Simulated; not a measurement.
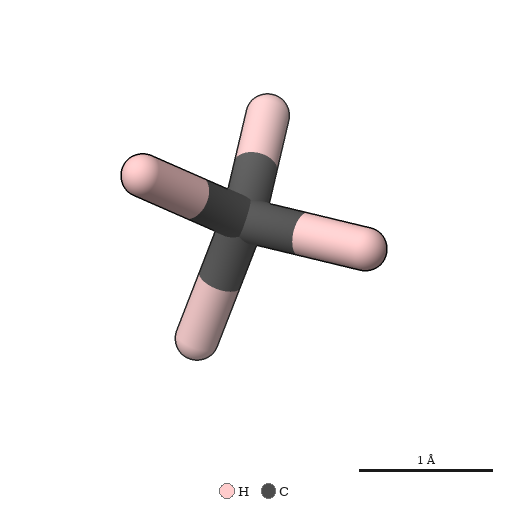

Every bond is drawn as one stick, whatever its order.

Computed geometry: PBE0-D4/def2-TZVP optimisation.

Identify the structure.

The molecule is CH4. This geometry has Td symmetry. Coordination: 1 C tetrahedral.

The parts below concern this one geometry. Atoms keep their numbers from picture to picture.

Shape

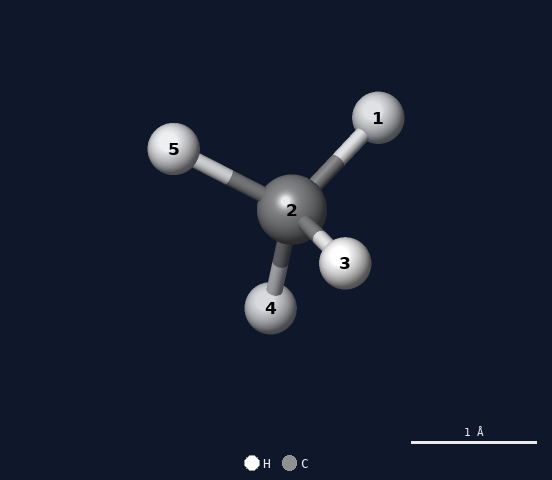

Atoms carry their numbers in the input.

List the bonds and their lengths.

```
 bond  length (Å)
H1–C2       1.090
C2–H3       1.090
C2–H4       1.090
C2–H5       1.090
```

Thermal motion

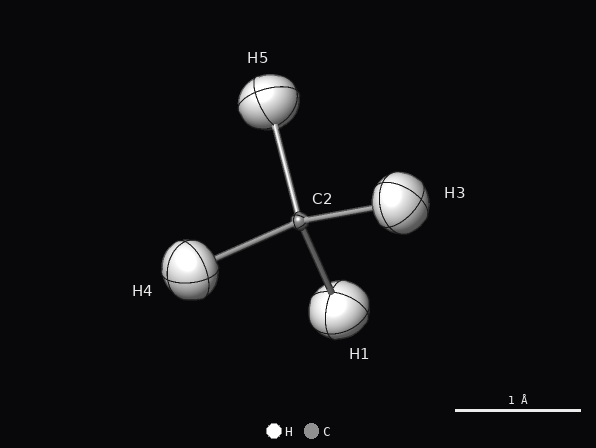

Displacement ellipsoids at the 50 % level, enlarged 2 times, from the internal vibrations of the free molecule (harmonic, no overall translation or rotation; no half-axis is drawn under 0.075 Å). Vibrations computed with RKS PBE0-D4/def2-TZVP. Temperature: 298 K.

Give the displacement parameters, one line for each set of equivalent atoms.

```json
{"atom": "H1, H3, H4, H5", "U_eq (Å²)": "0.0061", "rms amplitudes (Å)": "0.071, 0.082, 0.082"}
{"atom": "C2", "U_eq (Å²)": "0.00021", "rms amplitudes (Å)": "0.014, 0.014, 0.014"}
```

Electronic properties

Method: RKS PBE0-D4/def2-TZVPP.

What does the calculation give?

- HOMO energy (Kohn–Sham orbital): −10.98 eV
- LUMO energy (Kohn–Sham orbital): 1.70 eV
- HOMO–LUMO gap: 12.68 eV

Charges

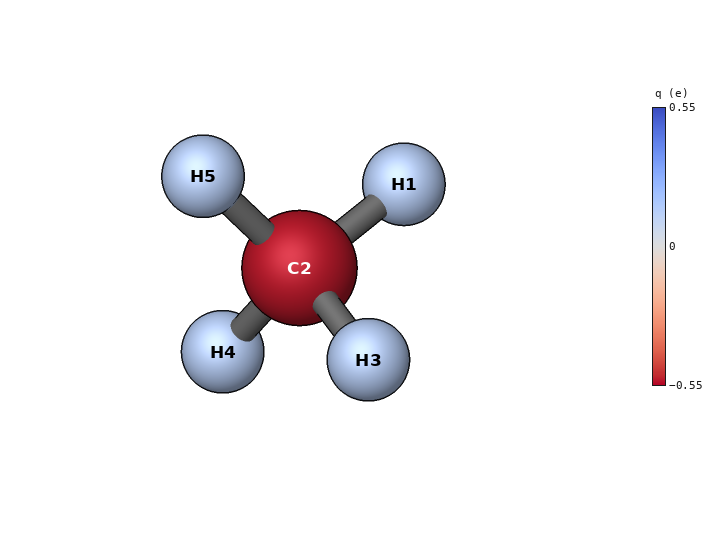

Atoms are coloured by their Mulliken charges. Properties computed with RKS PBE0-D4/def2-TZVP.

List the Mulliken charges.

| atom | value (e) |
| --- | --- |
| H1 | 0.13 |
| C2 | −0.53 |
| H3 | 0.13 |
| H4 | 0.13 |
| H5 | 0.13 |

Mulliken values depend strongly on the basis set and can even reverse the polarity of a bond.

Wall time of the runs with 5 atoms in the input: PBE0-D4/def2-TZVPP, 0.25 s; PBE0-D4/def2-TZVP relaxation, 0.7 s; PBE0-D4/def2-TZVP vibrational analysis, 2.3 s. They ran on 4 threads (processor not recorded). Each time covers all that its run computed. The program was a development build.
